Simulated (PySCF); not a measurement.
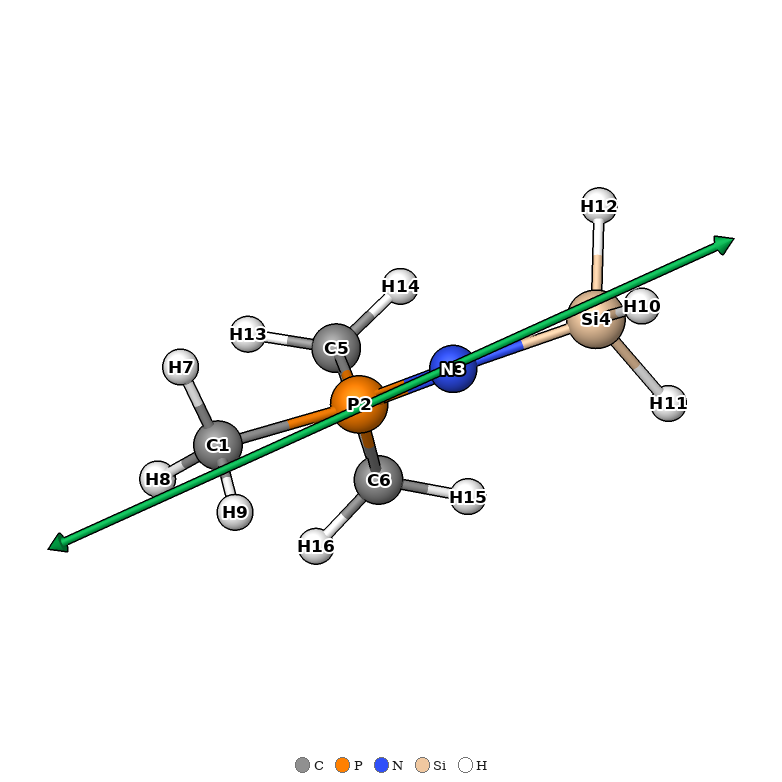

The double arrow shows the direction of the transition dipole to excited singlet state 2 (its length means nothing). The computed structure is the end point of a GFN2-xTB optimisation. No frequency run is at hand to confirm it as a minimum. Level of theory: TDDFT ωB97X-D/def2-SVPD, vertical, gas phase, core orbitals frozen in the response (PySCF 2.14.0).

**How is the transition polarised?**

Close to the long direction C1···Si4.

**Where does the transition lie, and how strong is it?**

6.60 eV (188 nm), oscillator strength 0.042, of mixed character, with the largest part HOMO−1 → LUMO (weight 0.26); transition dipole 1.29 D.

The geometry is semi-empirical. Around P, Si such bond lengths and angles can be off by a tenth of an ångström or more and by several degrees, and values that hang on the shape move with them.

The TDDFT wB97X-D/def2-SVPD run behind this (16 atoms in its input) took 30 s of wall time on one thread of Arm Neoverse V2, with a peak memory of 0.88 GiB. The host was shared with other jobs.
